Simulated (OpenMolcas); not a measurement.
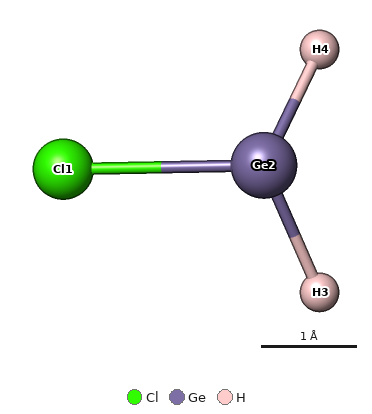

Figure 1. The input geometry (ball-and-stick view, seen on its broad side; atoms are numbered from 1 in the order of the input). Sticks mark near contacts. Bond lengths as drawn: Cl–Ge 2.16 Å and Ge–H 1.55 Å.

**Single-point calculation, with input and output: GeH2Cl (part 1 of 2)**

- system: GeH2Cl, multiplicity 4
- method: MC-PDFT (ftPBE)/ANO-RCC-VTZP, DKH2 (OpenMolcas 26.06)

The geometry is that of the parent species in another charge or spin state. The geometry comes from this level: PBE0-D4/def2-TZVP.

**Input file**
```
* ClGeH2 MC-PDFT

&GATEWAY
 COORD
 4
 angstrom
 Cl      -1.562900       0.305200       0.993500
 Ge       0.106700      -0.451100      -0.141600
 H        0.072700       0.259600      -1.514200
 H        1.383400      -0.113700       0.662300
 BASIS
 ANO-RCC-VTZP
 GROUP
 NoSym
 RICD

&SEWARD
 GRIDINPUT
 Grid=UltraFine
 End of Grid

&RASSCF
 FILEORB
 $CurrDir/step2.RasOrb
 SPIN
 4
 NACTEL
 5 0 0
 INACTIVE
 23
 RAS2
 5
 ORBLISTING
 Nothing

&MCPDFT
 KSDFT
 FT:PBE
```

Machine: 1 thread of AMD EPYC (Zen 3), 176 GiB of memory available, shared host.

Run as:
```bash
export MOLCAS_MEM=1860
pymolcas step6.input > step6.log
```

**The program's output**
```
--- Start Module: gateway ---

                                              &GATEWAY

                       available to each process: 1.9 GB of memory, 1 thread

++    Symmetry information:
      ---------------------

                    Character Table for C1

                             E
                    a        1  x, y, xy, Rz, z, xz, Ry, yz, Rx, I
--

++    Basis set information:
      ----------------------

      Basis set label: CL.ANO-RCC...5S4P2D1F.

      Electronic valence basis set:
      ------------------
      Associated Effective Charge  17.000000 au
      Associated Actual Charge     17.000000 au
      Nuclear Model: Point charge

      Shell  nPrim  nBasis  Cartesian Spherical Contaminant
         s      17       5        X
         p      12       4        X
         d       5       2                 X
         f       4       1                 X

      Basis set label: GE.ANO-RCC...6S5P3D1F.

      Electronic valence basis set:
      ------------------
      Associated Effective Charge  32.000000 au
      Associated Actual Charge     32.000000 au
      Nuclear Model: Point charge

      Shell  nPrim  nBasis  Cartesian Spherical Contaminant
         s      20       6        X
         p      17       5        X
         d      11       3                 X
         f       5       1                 X

      Basis set label: H.ANO-RCC...3S2P1D.

      Electronic valence basis set:
      ------------------
      Associated Effective Charge   1.000000 au
      Associated Actual Charge      1.000000 au
      Nuclear Model: Point charge

      Shell  nPrim  nBasis  Cartesian Spherical Contaminant
         s       8       3        X
         p       4       2        X
         d       3       1                 X
--

++    Molecular structure info:
      -------------------------

                    ************************************************
                    **** Cartesian Coordinates / bohr, angstrom ****
                    ************************************************

     Center  Label                x              y              z                     x              y              z
        1      CL1             -2.953453       0.576744       1.877443             -1.562900       0.305200       0.993500
        2      GE2              0.201634      -0.852455      -0.267585              0.106700      -0.451100      -0.141600
        3      H3               0.137383       0.490573      -2.861423              0.072700       0.259600      -1.514200
        4      H4               2.614247      -0.214862       1.251566              1.383400      -0.113700       0.662300

                    ***************************************
                    *    InterNuclear Distances / bohr    *
                    ***************************************

               1 CL1           2 GE2           3 H3            4 H4
    1 CL1      0.000000
    2 GE2      4.074105        0.000000
    3 H3       5.658405        2.921618        0.000000
    4 H4       5.658414        2.921480        4.852749        0.000000

                    *******************************************
                    *    InterNuclear Distances / angstrom    *
                    *******************************************

               1 CL1           2 GE2           3 H3            4 H4
    1 CL1      0.000000
    2 GE2      2.155923        0.000000
    3 H3       2.994299        1.546053        0.000000
    4 H4       2.994304        1.545981        2.567964        0.000000

                    **************************************
                    *    Valence Bond Angles / degree    *
                    **************************************
                          Atom centers                 Phi
                      3 H3       2 GE2      4 H4       112.30
--

            Nuclear Potential Energy            161.64727623 au

--- Stop Module: gateway /rc=_RC_ALL_IS_WELL_ ---
--- Module gateway spent 9 seconds ---

--- Start Module: seward ---

                                              &SEWARD

                       available to each process: 1.9 GB of memory, 1 thread

               SEWARD will generate:
                  Multipole Moment integrals up to order  2
                  Kinetic Energy integrals
                  Nuclear Attraction integrals (point charge)
                  One-Electron Hamiltonian integrals
                  Velocity integrals
                  Relativistic Douglas-Kroll-Hess integrals:
                    - Parametrization         : EXP
                    - DKH order of Hamiltonian: 2
                    - DKH order of Properties : 0
                         - multipole moment operators
                         - electric potential operators
                         - contact operators
                  Orbital angular momentum around ( -0.7718  -0.3838   0.3990 )
                  Velocity quadrupole around ( -0.7718  -0.3838   0.3990 )
                  Atomic mean-field integrals
                  RI decomposed two-electron repulsion integrals stored Cholesky style
                   - acCD auxiliary basis
                   - CD Threshold:   1.00E-04

                   Integrals are discarded if absolute value <: 1.00E-14
                   Integral cutoff threshold is set to       <: 1.00E-16

            Nuclear Potential Energy            161.64727623 au

      Basis set specifications :
      Symmetry species         a
      Basis functions          105

--- Stop Module: seward /rc=_RC_ALL_IS_WELL_ ---
--- Module seward spent 8 seconds ---

--- Start Module: rasscf ---

                                              &RASSCF

                       available to each process: 1.9 GB of memory, 1 thread

      Header of the ONEINT file:
      --------------------------

      OrdInt status: non-squared

      Cartesian coordinates in angstrom:
      -----------------------------------------------------
      No.  Label        X            Y            Z
      -----------------------------------------------------
       1   CL1       -1.56290000   0.30520000   0.99350000
       2   GE2        0.10670000  -0.45110000  -0.14160000
       3   H3         0.07270000   0.25960000  -1.51420000
       4   H4         1.38340000  -0.11370000   0.66230000
      -----------------------------------------------------
      Nuclear repulsion energy =  161.64727623

++    Wave function specifications:
      -----------------------------

      Number of closed shell electrons          46
      Number of electrons in active shells       5
      Max number of holes in RAS1 space          0
      Max nr of electrons in RAS3 space          0
      Number of inactive orbitals               23
      Number of active orbitals                  5
      Number of secondary orbitals              77
      Spin quantum number                      1.5
      State symmetry                             1
--

++    Orbital specifications:
      -----------------------

      Symmetry species                           1
                                                 a
      Frozen orbitals                            0
      Inactive orbitals                         23
      Active orbitals                            5
      RAS1 orbitals                              0
      RAS2 orbitals                              5
      RAS3 orbitals                              0
      Secondary orbitals                        77
      Deleted orbitals                           0
      Number of basis functions                105
--

++    CI expansion specifications:
      ----------------------------

      Number of CSFs                            24
      Number of determinants                    25
      Number of root(s) required                 1
      Root chosen for geometry opt.              1
      CI root used                               1

      highest root included in the CI            1
      max. size of the explicit Hamiltonian     24
--

++    Optimization specifications:
      ----------------------------

      RASSCF algorithm: LK RI/DF
      Maximum number of macro iterations       200
      Maximum number of SX iterations          100
      Threshold for RASSCF energy            1.000E-08
      Threshold for max MO rotation          1.000E-01
      Threshold for max BLB element          1.000E-04
      Level shift parameter                  5.000E-01
      Make Quasi-Newton update
--

      The MO-coefficients are taken from the file:
      step2.RasOrb
      Title: RASSCF average (pseudo-natural) orbitals

      Total molecular charge    0.00

      ************************************************************************************************************************
      *                                            Wave function control section                                             *
      ************************************************************************************************************************

                                         RASSCF iterations: Energy and convergence statistics
                                         ----------------------------------------------------
```

Time and hardware: the OpenMolcas run behind this (4 atoms in its input) took 50 s (wall time) on one thread of AMD EPYC 7R43 (Zen 3). The machine was shared, so the time is rough.
